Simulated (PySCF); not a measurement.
# UCCSD(T)/def2-TZVPPD run of HS (SMILES [SH])

Aim: the energy change on altering one bond length of HS at UCCSD(T)/def2-TZVPPD, from 2 runs. The job is set up through a Python script.

Program for the calculation: PySCF 2.14.0.

12 further runs of the same task are left out: 1 that didn't finish, 11 set aside as unsound or not needed.

## 1. Starting point

HS: 2 atoms, total charge 0, spin state doublet. SMILES: `[SH]`. The coordinates come from a GFN2-xTB relaxation.

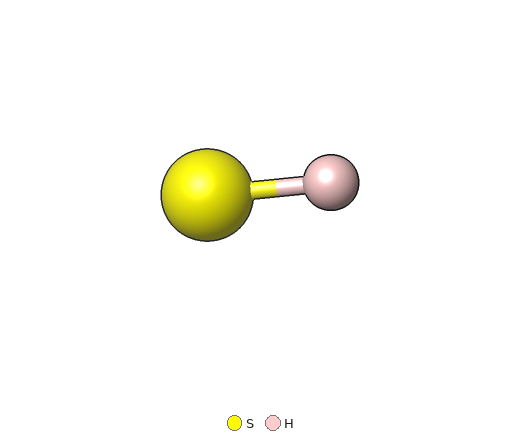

The structure, seen from a chosen angle (sulfur yellow, hydrogen pink).

## 2. The energy at UCCSD(T)/def2-TZVPPD

File input.py:

```python
from pyscf import gto, cc

mol = gto.Mole()
mol.atom = [
    ('S', (0.568010, -0.185670, 0.292090)),
    ('H', (-0.568010, 0.185670, -0.292090)),
]
mol.verbose = 4
mol.max_memory = 1860
mol.spin = 1
mol.basis = 'def2-tzvppd'
mol.charge = 0
mol.build()

mf = mol.UHF()
mf.conv_tol = 1e-10
mf.kernel()
if not mf.converged:
    mf = mf.newton().run(mf.mo_coeff, mf.mo_occ)

mycc = cc.CCSD(mf, frozen=5)
mycc.kernel()
e_t = mycc.ccsd_t()
etot = mycc.e_tot + e_t
print('E(%s) = %.9f' % ('CCSD(T)', etot))
```

On the command line:

```sh
$ OMP_NUM_THREADS=1 python input.py
```

The program printed:

```text
PySCF version 2.14.0

[INPUT] num. atoms = 2
[INPUT] num. electrons = 17
[INPUT] charge = 0
[INPUT] spin (= nelec alpha-beta = 2S) = 1
[INPUT] symmetry False subgroup None
[INPUT] Mole.unit = angstrom
[INPUT] Symbol           X                Y                Z      unit          X                Y                Z       unit  Magmom
[INPUT]  1 S      0.568010000000  -0.185670000000   0.292090000000 AA    1.073383336014  -0.350865449548   0.551970103724 Bohr   0.0
[INPUT]  2 H     -0.568010000000   0.185670000000  -0.292090000000 AA   -1.073383336014   0.350865449548  -0.551970103724 Bohr   0.0

nuclear repulsion = 6.36460058197775
number of shells = 24
number of NR pGTOs = 91
number of NR cGTOs = 68
basis = def2-tzvppd
ecp = {}

******** <class 'pyscf.scf.uhf.UHF'> ********
method = UHF
initial guess = minao
damping factor = 0
level_shift factor = 0
DIIS = <class 'pyscf.scf.diis.CDIIS'>
diis_start_cycle = 1
diis_space = 8
diis_damp = 0
SCF conv_tol = 1e-10
SCF conv_tol_grad = None
SCF max_cycles = 50
direct_scf = True
direct_scf_tol = 1e-13
number electrons alpha = 9  beta = 8
Set gradient conv threshold to 1e-05
init E= -397.85553801986
[... the frontier-level lines of each cycle are left out ...]


cycle= 1 E= -398.082232009493  delta_E= -0.227  |g|= 0.142  |ddm|= 0.657
cycle= 2 E= -398.097405388071  delta_E= -0.0152  |g|= 0.0507  |ddm|= 0.117
cycle= 3 E= -398.09912952665  delta_E= -0.00172  |g|= 0.0191  |ddm|= 0.0429
cycle= 4 E= -398.099567482953  delta_E= -0.000438  |g|= 0.00558  |ddm|= 0.0242
cycle= 5 E= -398.099615607932  delta_E= -4.81e-05  |g|= 0.00159  |ddm|= 0.00881
cycle= 6 E= -398.099620310799  delta_E= -4.7e-06  |g|= 0.000598  |ddm|= 0.00265
cycle= 7 E= -398.099621036991  delta_E= -7.26e-07  |g|= 0.000258  |ddm|= 0.000957
cycle= 8 E= -398.099621205389  delta_E= -1.68e-07  |g|= 9.61e-05  |ddm|= 0.000544
cycle= 9 E= -398.099621230651  delta_E= -2.53e-08  |g|= 3.6e-05  |ddm|= 0.000257
cycle= 10 E= -398.099621234423  delta_E= -3.77e-09  |g|= 1.38e-05  |ddm|= 9.72e-05
cycle= 11 E= -398.099621234987  delta_E= -5.64e-10  |g|= 4.55e-06  |ddm|= 4.06e-05
cycle= 12 E= -398.099621235038  delta_E= -5.05e-11  |g|= 1.38e-06  |ddm|= 1.08e-05
Extra cycle  E= -398.09962123504  delta_E= -2.33e-12  |g|= 7.77e-07  |ddm|= 1.45e-06
converged SCF energy = -398.09962123504  <S^2> = 0.76421114  2S+1 = 2.014161

******** <class 'pyscf.cc.uccsd.UCCSD'> ********
CC2 = 0
CCSD nocc = (np.int64(4), np.int64(3)), nmo = (63, 63)
frozen orbitals 5
max_cycle = 50
direct = 0
conv_tol = 1e-07
conv_tol_normt = 1e-06
diis_space = 6
diis_start_cycle = 0
diis_start_energy_diff = 1e+09
Init t2, MP2 energy = -0.152422349915922
Init E_corr(UCCSD) = -0.152422349916518
cycle = 1  E_corr(UCCSD) = -0.170814327326677  dE = -0.0183919774  norm(t1,t2) = 0.0485009
cycle = 2  E_corr(UCCSD) = -0.175261407935423  dE = -0.00444708061  norm(t1,t2) = 0.0171415
cycle = 3  E_corr(UCCSD) = -0.177467175053451  dE = -0.00220576712  norm(t1,t2) = 0.00777925
cycle = 4  E_corr(UCCSD) = -0.177428884538146  dE = 3.82905153e-05  norm(t1,t2) = 0.0015472
cycle = 5  E_corr(UCCSD) = -0.177396567615914  dE = 3.23169222e-05  norm(t1,t2) = 0.000510709
cycle = 6  E_corr(UCCSD) = -0.177404612538317  dE = -8.0449224e-06  norm(t1,t2) = 0.000193898
cycle = 7  E_corr(UCCSD) = -0.177405372138756  dE = -7.59600439e-07  norm(t1,t2) = 5.36557e-05
cycle = 8  E_corr(UCCSD) = -0.177405165816394  dE = 2.06322362e-07  norm(t1,t2) = 1.88949e-05
cycle = 9  E_corr(UCCSD) = -0.177405235666667  dE = -6.98502726e-08  norm(t1,t2) = 6.51614e-06
cycle = 10  E_corr(UCCSD) = -0.177405169629314  dE = 6.60373533e-08  norm(t1,t2) = 2.43151e-06
cycle = 11  E_corr(UCCSD) = -0.177405135451699  dE = 3.4177615e-08  norm(t1,t2) = 9.05863e-07
UCCSD converged
E(UCCSD) = -398.2770263704917  E_corr = -0.1774051354516985
UCCSD(T) correction = -0.00645115299696711
E(CCSD(T)) = -398.283477523
```

Wall time 10 s (1 thread of Arm Neoverse V2, shared host); peak memory 0.82 GiB.

## 3. The distorted shape, same level

File run.py:

```python
from pyscf import gto, cc

system = gto.M(
    atom=[
    ('S', (1.476790, -0.482730, 0.759416)),
    ('H', (-0.568010, 0.185670, -0.292090)),
],
    max_memory=1860,
    charge=0,
    verbose=3,
    spin=1,
    basis='def2-tzvppd',
)

mf = system.UHF()
mf.conv_tol = 1e-10
mf.kernel()
if not mf.converged:
    mf = mf.newton().run(mf.mo_coeff, mf.mo_occ)

mycc = cc.CCSD(mf, frozen=5)
mycc.kernel()
e_t = mycc.ccsd_t()
e_tot = mycc.e_tot + e_t
print(f'total energy: {e_tot:.8f} hartree')
```

On the command line:

```sh
$ OMP_NUM_THREADS=1 python run.py
```

The program printed:

```text
converged SCF energy = -397.944083803265  <S^2> = 0.76530703  2S+1 = 2.0152489
E(UCCSD) = -398.157296732816  E_corr = -0.2132129295505634
UCCSD(T) correction = -0.0130750878893708
total energy: -398.17037182 hartree
```

It took 13 s on 1 thread of Arm Neoverse V2, shared host; peak memory 0.82 GiB.

## 4. What came out

Level: UCCSD(T)/def2-TZVPPD, 5 core orbitals frozen.

| quantity | value |
| --- | --- |
| first shape: total energy | -398.28348 Eh |
| first shape: dipole moment (Hartree–Fock density) | 0.84 D |
| first shape: HOMO energy (Hartree–Fock orbitals) (highest over α and β) | -10.36 eV |
| first shape: LUMO energy (Hartree–Fock orbitals) (lowest over α and β) | -0.10 eV |
| first shape: correlation energy (5 core orbitals frozen) | -183.9 mEh |
| first shape: (T) correction | -6.45 mEh |
| first shape: ⟨S²⟩ of the reference determinant | 0.764 |
| first shape: T1 diagnostic | 0.011 |
| distorted shape: total energy | -398.17037 Eh |
| distorted shape: dipole moment (Hartree–Fock density) | 0.49 D |
| distorted shape: HOMO energy (Hartree–Fock orbitals) (highest over α and β) | -10.64 eV |
| distorted shape: LUMO energy (Hartree–Fock orbitals) (lowest over α and β) | -1.50 eV |
| distorted shape: correlation energy (5 core orbitals frozen) | -226.3 mEh |
| distorted shape: (T) correction | -13.08 mEh |
| distorted shape: ⟨S²⟩ of the reference determinant | 0.765 |
| distorted shape: T1 diagnostic | 0.062 |
| energy change with the S1–H2 bond stretched from 1.330 to 2.395 Å | 3.078 eV |

What this shows: With the S1–H2 bond stretched from 1.330 to 2.395 Å the energy rises by 3.08 eV (71 kcal/mol). The first shape isn't relaxed at this level, so the change isn't measured from a minimum. The triples (first shape) make up 3.5 % of the correlation energy. The T1 diagnostic (distorted shape) of 0.062 is above the customary mark for such species, so a single reference may not serve. The triples (distorted shape) make up 5.8 % of the correlation energy.
